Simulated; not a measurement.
# MoS2/WS2: band offsets and transmission through a thin layer, part 2 of 6

Aim: the band alignment of MoS2/WS2 and what a thin layer of the second crystal passes. The lead is MoS2 3R layers and the layer set into it WS2 3R layers, on a common net of side 3.17 Å (+0.0 % and +0.0 % against typed lattice constants near PBE's). Layer spacings come from each crystal relaxed along the normal on that net, and the joins take the mean spacing. The first steps treat the bulk crystals alone.

PBE+D3(BJ) DFT, plane waves, PAW files (the session's first sound run).

So far: The starting structure; Relaxing along the normal, crystal MoS2 3R layers.

### 3. The bulk crystal and its band edges, crystal MoS2 3R layers

This step: PBE DFT, plane waves, PAW files.

The band edges of this cell are searched, off the mesh as well.

The input, input.yaml:

```yaml
crystal:
  lattice:
    - [3.17, 0.0, 0.0]
    - [-1.585, 2.74530053, 0.0]
    - [0.0, 0.0, 17.9402087986]
  atoms:
    - { symbol: S, position: [0.3333333333, 0.6666666667, -0.0020356748] }
    - { symbol: Mo, position: [0.0, 0.0, 0.0847506497] }
    - { symbol: S, position: [0.3333333333, 0.6666666667, 0.1716328512] }
    - { symbol: S, position: [0.0, 0.0, 0.3312976585] }
    - { symbol: Mo, position: [0.6666666667, 0.3333333333, 0.4180839831] }
    - { symbol: S, position: [0.0, 0.0, 0.5049661845] }
    - { symbol: S, position: [0.6666666667, 0.3333333333, 0.6646309919] }
    - { symbol: Mo, position: [0.3333333333, 0.6666666667, 0.7514173164] }
    - { symbol: S, position: [0.6666666667, 0.3333333333, 0.8382995178] }
kpoints:
  mp_grid: { grid: [12, 12, 2] }
  band_path: { path: [VBM, CBM], npoints: 24 }
scf:
  occupations: { method: fixed }
  max_iter: 120
hamiltonian:
  xc: pbe
output:
  eigenvalues: true
checkpoint:
  write: MoS2.run
  compress: false
  write_wavefunctions: false
```

On the command line:

```sh
dft run input.yaml --threads 8 --pin off --max-ram 20480MiB --backend cpu --events-out ev --progress --plain --runs-dir out
```

Numbers of over 12 decimals in the logs are rounded to 6 here.

What it wrote:

```text
[...]
Crystal: 9 atoms, lattice volume = 156.127 Å³
Basis set: ecut = 420 eV, 3035 PW (Γ)
Bands: 48, of which v1, the nominal top of the filled ones, is band 39 counted from 1 (38 counted from 0)
Symmetry: 18 space group operations
[...]
k-points: 38 of 288 (time reversal used)
[...]
SCF iter   1: F=—  HF=-20288.192789 eV  |F-HF|=—  |Δ(HF+E_count)|=         —  Δρ=5.55e-3  dr2=1.49e-2  ethr=1.77e-3  ⟨swp⟩=5.0  Hψ=6077  notcnv=0  defer=206
[...]
SCF iter   7: F=-20288.212761 eV  HF=-20288.212761 eV  |F-HF|=1.16e-9  |Δ(HF+E_count)|=   8.92e-8  Δρ=1.97e-6  dr2=7.36e-9  ethr=1.28e-10  ⟨swp⟩=8.4  Hψ=5821  notcnv=0
SCF 1 converged in 7 iterations: F = -20288.212761 eV  dr2 = 7.36e-9
[...]
NSCF: frozen V_eff on 34 k-points
[...]
SCF converged after 7 iterations
Free energy (F): -20288.212761 eV
[...]
Internal energy: -20288.212761 eV  (E = F + TS)
E sigma→0 (E₀):  -20288.212761 eV
Fermi energy:    11.550940 eV
[...]
--- Band table (eV; the first three rows and the last of 38) ---
  k-point 0: bands = [... 35 lower, 10.2247, 10.4817, 11.4374, 11.4374, 13.4069, 13.4069, 13.4929, 13.4929, ... 5 higher]
  k-point 1: bands = [... 35 lower, 9.3722, 11.0622, 11.0622, 11.5509, 13.4316, 13.4316, 13.4316, 13.4316, ... 5 higher]
  k-point 2: bands = [... 35 lower, 10.2313, 10.5549, 11.2291, 11.2365, 13.3477, 13.3753, 13.4047, 13.4975, ... 5 higher]
  k-point 37: bands = [... 35 lower, 8.5929, 10.7019, 10.7019, 10.7019, 12.4056, 12.4056, 12.4056, 13.6346, ... 5 higher]
```

Elapsed: 16 s, on 8 threads of Intel Xeon at 2.70GHz, shared host; peak memory 0.74 GiB.

Numbers from this step:

| Item | Value |
| --- | --- |
| free energy | -20288.2128 eV |
| gap on the k-mesh | 0.7754 eV |
| gap on path | 0.7499 eV, by band count; negative where bands overlap |
| edge places on path | 0, 0.7486 1/A along the path |

Electronic bands along the path, in eV, zero at the Fermi level (highest filled level under fixed occupations); v1 is the highest filled band, c1 the lowest empty one:

```
point     v4     v3     v2     v1    c1    c2    c3    c4
  VBM  -2.18  -0.49  -0.49   0.00  1.88  1.88  1.88  1.88
  CBM  -1.82  -1.68  -1.68  -1.61  0.75  1.29  1.29  1.65
```

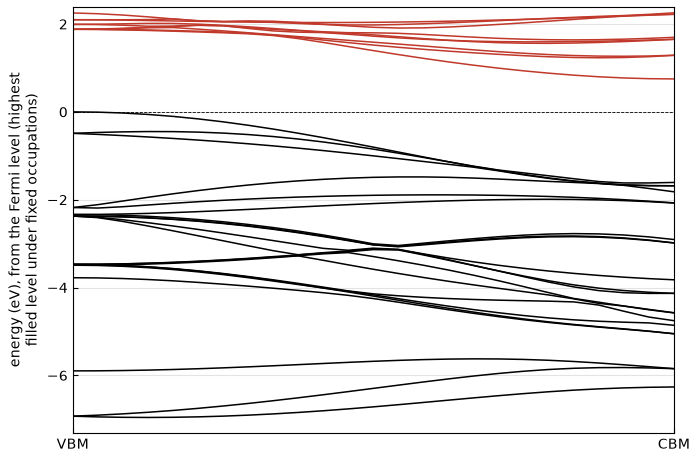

Electronic bands along the path; lines of filled and empty bands in two colours.

The searched edges give 0.750 eV, under the 0.775 eV of the mesh, which misses an edge.

### 4. Relaxing along the normal, crystal WS2 3R layers

This step: PBE+D3(BJ) DFT, plane waves, PAW files.

System of this step: WS2. The structure is trigonal, space group R3m (No. 160). The conventional cell has a = 3.170 Å, b = 3.170 Å, c = 18.500 Å, α = 90.00°, β = 90.00°, γ = 120.00°. Nearest to S lie 3 W at 2.41 Å. Nearest to W lie 6 S at 2.41 Å. Nearest to S lie 3 W at 2.41 Å. Farther neighbours and most contacts between anions are not listed.

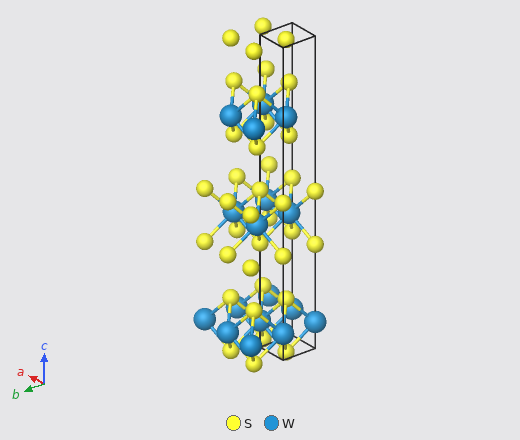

The cell of this step (sulfur yellow, tungsten blue). Bonds to atoms that aren't drawn are left out. 2×2×1 cells are drawn. Some periodic images of atoms are drawn too.

The crystal is held to the common net and relaxed along the normal.

The input, input.yaml:

```yaml
crystal:
  lattice:
    - [3.17, 0.0, 0.0]
    - [-1.585, 2.74530053, 0.0]
    - [0.0, 0.0, 18.5]
  atoms:
    - { symbol: S, position: [0.3333333333, 0.6666666667, 0.0] }
    - { symbol: W, position: [0.0, 0.0, 0.0848648649] }
    - { symbol: S, position: [0.3333333333, 0.6666666667, 0.1697297297] }
    - { symbol: S, position: [0.0, 0.0, 0.3333333333] }
    - { symbol: W, position: [0.6666666667, 0.3333333333, 0.4181981982] }
    - { symbol: S, position: [0.0, 0.0, 0.5030630631] }
    - { symbol: S, position: [0.6666666667, 0.3333333333, 0.6666666667] }
    - { symbol: W, position: [0.3333333333, 0.6666666667, 0.7515315315] }
    - { symbol: S, position: [0.6666666667, 0.3333333333, 0.8363963964] }
kpoints:
  mp_grid: { grid: [8, 8, 2] }
scf:
  occupations: { method: fixed }
  max_iter: 120
hamiltonian:
  xc: pbe
  dispersion: d3bj
output: {}
relax:
  f_tol: 0.01
  max_steps: 40
  cell: { fix: [a, b, angles] }
```

What it wrote:

```text
[...]
Crystal: 9 atoms, lattice volume = 160.998 Å³
Basis set: ecut = 420 eV, 3157 PW (Γ), exchange–correlation on 48×48×250 points (8 copies of the dense FFT grid, shifted against one another)
Bands: 48, of which v1, the nominal top of the filled ones, is band 39 counted from 1 (38 counted from 0)
Symmetry: 18 space group operations
[...]
k-points: 20 of 128 (time reversal used)
[...]
SCF iter   1: F=—  HF=-36577.943566 eV  |F-HF|=—  |Δ(HF+E_count)|=         —  Δρ=5.12e-3  dr2=2.04e-2  ethr=1.77e-3  ⟨swp⟩=5.0  Hψ=3527  notcnv=0  defer=102
[...]
SCF iter   6: F=-36577.958153 eV  HF=-36577.958153 eV  |F-HF|=3.16e-8  |Δ(HF+E_count)|=   4.40e-7  Δρ=5.78e-6  dr2=8.15e-8  ethr=1.28e-10  ⟨swp⟩=5.0  Hψ=3662  notcnv=0
SCF 1 converged in 6 iterations: F = -36577.958153 eV  dr2 = 8.15e-8
[...]
relax step   1: F+E_penalty+E_count = -36577.95815296 eV  Δ(F+E_penalty+E_count) = +0.000e0 eV  max|allowed force component| = 2.746e-2 eV/Å  Δτ_max = 0.0000 Å  P = -1.205 GPa  Ω = 160.998 Å³  fix = [a, b, alpha, beta, gamma]  reactions: a -1.355, b -1.355 GPa  (6 SCF iters, dr2 threshold 1.00e-7 eV, accepted)
Crystal: 9 atoms, lattice volume = 155.289 Å³
Basis set: ecut = 420 eV, 3035 PW (Γ), exchange–correlation on 48×48×250 points (8 copies of the dense FFT grid, shifted against one another)
[...]
SCF iter   6: F=-36577.965947 eV  HF=-36577.965946 eV  |F-HF|=3.58e-7  |Δ(HF+E_count)|=   7.25e-6  Δρ=9.66e-6  dr2=1.84e-7  ethr=1.15e-9  ⟨swp⟩=4.0  Hψ=3812  notcnv=0
SCF 2 converged in 6 iterations: F = -36577.965947 eV  dr2 = 1.84e-7
relax step   2: F+E_penalty+E_count = -36577.96594673 eV  Δ(F+E_penalty+E_count) = -7.794e-3 eV  max|allowed force component| = 7.344e-2 eV/Å  Δτ_max = 0.0570 Å  P = -0.706 GPa  Ω = 155.289 Å³  energy of the carried Pulay correction = +1.022e-3 eV  fix = [a, b, alpha, beta, gamma]  reactions: a -1.202, b -1.202 GPa  (6 SCF iters, dr2 threshold 9.00e-7 eV, accepted)
Crystal: 9 atoms, lattice volume = 157.729 Å³
Basis set: ecut = 420 eV, 3061 PW (Γ), exchange–correlation on 48×48×250 points (8 copies of the dense FFT grid, shifted against one another)
[...]
SCF iter   6: F=-36577.971353 eV  HF=-36577.971353 eV  |F-HF|=2.90e-8  |Δ(HF+E_count)|=   2.02e-6  Δρ=6.19e-6  dr2=8.32e-8  ethr=4.32e-10  ⟨swp⟩=5.5  Hψ=3577  notcnv=0
SCF 3 converged in 6 iterations: F = -36577.971353 eV  dr2 = 8.32e-8
relax step   3: F+E_penalty+E_count = -36577.97135333 eV  Δ(F+E_penalty+E_count) = -5.407e-3 eV  max|allowed force component| = 5.361e-2 eV/Å  Δτ_max = 0.0283 Å  P = -0.622 GPa  Ω = 157.729 Å³  energy of the carried Pulay correction = +5.807e-4 eV  fix = [a, b, alpha, beta, gamma]  reactions: a -1.067, b -1.067 GPa  (6 SCF iters, dr2 threshold 3.37e-7 eV, accepted)
[...]
relax step   4: F+E_penalty+E_count = -36577.97181471 eV  Δ(F+E_penalty+E_count) = -4.614e-4 eV  max|allowed force component| = 3.594e-3 eV/Å  Δτ_max = 0.0050 Å  P = -0.785 GPa  Ω = 157.430 Å³  energy of the carried Pulay correction = +6.344e-4 eV  fix = [a, b, alpha, beta, gamma]  reactions: a -1.181, b -1.181 GPa  (5 SCF iters, dr2 threshold 1.80e-7 eV, accepted)
[...]
SCF iter   6: F=-36577.971232 eV  HF=-36577.971232 eV  |F-HF|=7.28e-12  |Δ(HF+E_count)|=  1.31e-10  Δρ=6.03e-8  dr2=7.90e-12  ethr=1.00e-12  ⟨swp⟩=5.0  Hψ=3199  notcnv=0
SCF 5 converged in 6 iterations: F = -36577.971232 eV  dr2 = 7.90e-12
relax step   5: F+E_penalty+E_count = -36577.97123179 eV  Δ(F+E_penalty+E_count) = +5.829e-4 eV  max|allowed force component| = 3.616e-3 eV/Å  Δτ_max = 0.0000 Å  P = -0.786 GPa  Ω = 157.430 Å³  fix = [a, b, alpha, beta, gamma]  reactions: a -1.181, b -1.181 GPa  stress off target by 3.96e-3 GPa on what of the cell is left free  SCF on the basis re-selected at this cell (its energy is not comparable with the rows above)  (6 SCF iters)
[...]
SCF converged after 6 iterations
Free energy (F): -36577.971232 eV
[...]
Internal energy: -36577.971232 eV  (E = F + TS)
E sigma→0 (E₀):  -36577.971232 eV
Fermi energy:    12.105882 eV
[...]
--- Forces (eV/Å), atoms counted from 1 ---
  atom   1  S      0.00000000     0.00000000    -0.00336139
  atom   2  W      0.00000000    -0.00000000     0.00361552
  atom   3  S      0.00000000     0.00000000    -0.00025473
  atom   4  S      0.00000000     0.00000000    -0.00336139
  atom   5  W     -0.00000000    -0.00000000     0.00361552
  atom   6  S      0.00000000     0.00000000    -0.00025473
  atom   7  S      0.00000000    -0.00000000    -0.00336139
  atom   8  W     -0.00000000    -0.00000000     0.00361552
  atom   9  S      0.00000000     0.00000000    -0.00025473
  max |Σ_I F_I| component: 1.78e-6 eV/Å
--- Stress (GPa, compression-positive) ---
       -1.181034      -0.000000       0.000000
        0.000000      -1.181034       0.000000
       -0.000000       0.000000       0.003962
  P = ⅓ Tr σ = -0.7860 GPa (-7.860 kbar)
--- Relaxed structure (4 steps of the walk, 4 accepted, 1 SCFs on fresh bases) ---
[...]
cell:  # Å, volume = 157.4296 Å³
    - [3.170000, 0, 0]
    - [-1.585000, 2.745301, 0]
    - [0, 0, 18.089944]
  atoms:
    - { symbol: S, position: [0.333333, 0.666667, -0.00180375] }
    - { symbol: W, position: [0, 0, 0.084838] }
    - { symbol: S, position: [0.333333, 0.666667, 0.171560] }
    - { symbol: S, position: [0, 0, 0.331530] }
    - { symbol: W, position: [0.666667, 0.333333, 0.418171] }
    - { symbol: S, position: [0, 0, 0.504894] }
    - { symbol: S, position: [0.666667, 0.333333, 0.664863] }
    - { symbol: W, position: [0.333333, 0.666667, 0.751505] }
    - { symbol: S, position: [0.666667, 0.333333, 0.838227] }
```

Elapsed: 8.2 s, on 8 threads; peak memory 0.69 GiB.

Step by step:

```
step  energy less that of the first step (eV)  largest force component (eV/Å)  pressure (GPa)  volume (Å³)
   1                                   0.0000                          0.0275           -1.20       161.00
   2                                  -0.0078                          0.0734           -0.71       155.29
   3                                  -0.0132                          0.0536           -0.62       157.73
   4                                  -0.0137                          0.0036           -0.79       157.43
  5*                                  -0.0131                          0.0036           -0.79       157.43
```

Relaxation steps marked * repeat the geometry before them on a plane-wave basis chosen anew for their cell, so energy and pressure can jump there.

The run keeps the 18 symmetry operations that it works with, so distortions that break them were not tested.

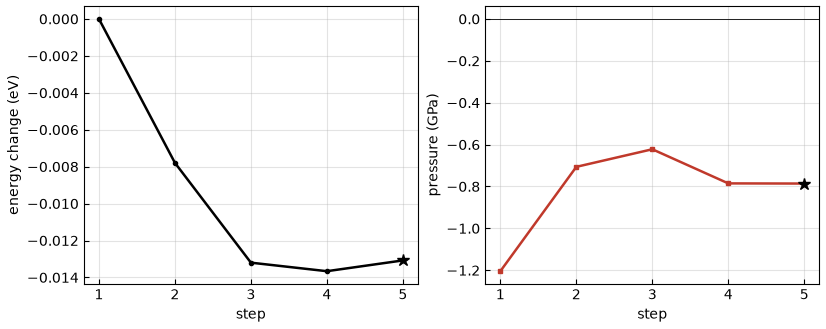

Energy and pressure along the relaxation. Stars mark steps on a basis chosen anew.

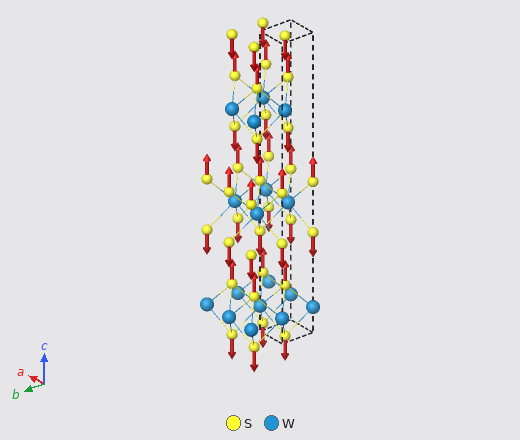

Displacements in the relaxation, exaggerated, measured against the changing cell; the longest in the cell stands for 0.03 Å. Bonds to atoms that aren't drawn are left out. 2×2×1 cells are drawn. Some periodic images of atoms are drawn too.

```
conventional cell, symmetrised  before   after  change
                         a (Å)   3.170   3.170  +0.0 %
                         b (Å)   3.170   3.170  +0.0 %
                         c (Å)  18.500  18.090  -2.2 %
              volume (Å³/atom)   17.89   17.49  -2.2 %
```

The atoms that moved most (Å, as changes of fractional coordinates times the final cell):

```
atom     dx     dy      dz  length
  S3  0.000  0.000   0.033   0.033
  S6  0.000  0.000   0.033   0.033
  S9  0.000  0.000   0.033   0.033
  S7  0.000  0.000  -0.033   0.033
  S4  0.000  0.000  -0.033   0.033
  S1  0.000  0.000  -0.033   0.033
```

This step gave:

- free energy: -36577.9712 eV
- Fermi energy: 12.11 eV
- pressure: -0.7860 GPa

The relaxation ends with a largest force component of 0.0036 eV/Å.

### 5. The bulk crystal and its band edges, crystal WS2 3R layers

This step: PBE DFT, plane waves, PAW files.

The band edges of the next crystal.

The input, input.yaml:

```yaml
crystal:
  lattice:
    - [3.17, 0.0, 0.0]
    - [-1.585, 2.74530053, 0.0]
    - [0.0, 0.0, 18.0899439406]
  atoms:
    - { symbol: S, position: [0.3333333333, 0.6666666667, -0.0018037462] }
    - { symbol: W, position: [0.0, 0.0, 0.0848378631] }
    - { symbol: S, position: [0.3333333333, 0.6666666667, 0.1715604777] }
    - { symbol: S, position: [0.0, 0.0, 0.3315295871] }
    - { symbol: W, position: [0.6666666667, 0.3333333333, 0.4181711964] }
    - { symbol: S, position: [0.0, 0.0, 0.5048938111] }
    - { symbol: S, position: [0.6666666667, 0.3333333333, 0.6648629204] }
    - { symbol: W, position: [0.3333333333, 0.6666666667, 0.7515045298] }
    - { symbol: S, position: [0.6666666667, 0.3333333333, 0.8382271444] }
kpoints:
  mp_grid: { grid: [12, 12, 2] }
  band_path: { path: [VBM, CBM], npoints: 24 }
scf:
  occupations: { method: fixed }
  max_iter: 120
hamiltonian:
  xc: pbe
output:
  eigenvalues: true
checkpoint:
  write: WS2.run
  compress: false
  write_wavefunctions: false
```

What it wrote:

```text
[...]
Crystal: 9 atoms, lattice volume = 157.430 Å³
Basis set: ecut = 420 eV, 3049 PW (Γ)
Bands: 48, of which v1, the nominal top of the filled ones, is band 39 counted from 1 (38 counted from 0)
Symmetry: 18 space group operations
[...]
k-points: 38 of 288 (time reversal used)
[...]
SCF iter   1: F=—  HF=-36574.050516 eV  |F-HF|=—  |Δ(HF+E_count)|=         —  Δρ=5.09e-3  dr2=1.55e-2  ethr=1.77e-3  ⟨swp⟩=5.0  Hψ=6713  notcnv=0  defer=198
[...]
SCF iter   7: F=-36574.065912 eV  HF=-36574.065912 eV  |F-HF|=4.77e-9  |Δ(HF+E_count)|=   1.13e-7  Δρ=1.52e-6  dr2=5.77e-9  ethr=1.28e-10  ⟨swp⟩=8.9  Hψ=5869  notcnv=0
SCF 1 converged in 7 iterations: F = -36574.065912 eV  dr2 = 5.77e-9
[...]
SCF converged after 7 iterations
Free energy (F): -36574.065912 eV
[...]
Internal energy: -36574.065912 eV  (E = F + TS)
E sigma→0 (E₀):  -36574.065912 eV
Fermi energy:    12.105936 eV
[...]
--- Band table (eV; the first three rows and the last of 38) ---
  k-point 0: bands = [... 35 lower, 10.6931, 10.7859, 11.9715, 11.9715, 14.1600, 14.1600, 14.2240, 14.2240, ... 5 higher]
  k-point 1: bands = [... 35 lower, 9.7387, 11.5302, 11.5302, 12.1059, 14.1801, 14.1801, 14.1801, 14.1801, ... 5 higher]
  k-point 2: bands = [... 35 lower, 10.7668, 10.8165, 11.7547, 11.7630, 14.0827, 14.1527, 14.1614, 14.1637, ... 5 higher]
  k-point 37: bands = [... 35 lower, 8.9532, 11.3403, 11.3403, 11.3403, 13.1980, 13.1980, 13.1980, 14.5086, ... 5 higher]
```

It took 14 s on 8 threads; peak memory 0.75 GiB; 97 s of CPU time.

This step gave:

```yaml
free_energy: -36574.0659 eV
gap_on_the_k_mesh: 0.9105 eV
gap_on_path: 0.8970 eV, by band count; negative where bands overlap
edge_places_on_path: 0, 0.7280 1/A along the path
```

The electronic bands at the labelled points (eV, zero at the Fermi level (highest filled level under fixed occupations); v1 is the highest filled band, c1 the lowest empty one):

```
point     v4     v3     v2     v1    c1    c2    c3    c4
  VBM  -2.37  -0.58  -0.57   0.00  2.07  2.07  2.07  2.07
  CBM  -1.97  -1.69  -1.69  -1.62  0.90  1.48  1.48  2.05
```

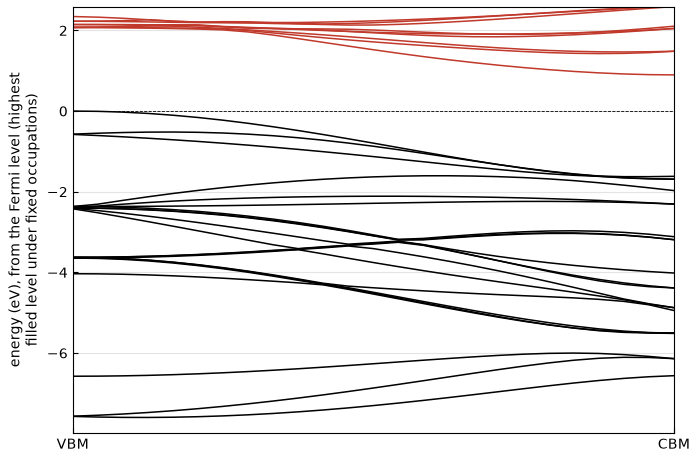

Electronic bands along the path; lines of filled and empty bands in two colours.

The searched edges give 0.897 eV, against 0.911 eV on the mesh.

[end of part 2 of 6]

[Logs are printed without paths, hosts, clocks, repeated set-up lines and the standing remarks that a program may print on its own settings, such as how far it seeks lower states.]

[Hosts, paths, dates, database ids (printed as entryN), source tags and the programs' standing remarks are cut or masked in the printed files.]
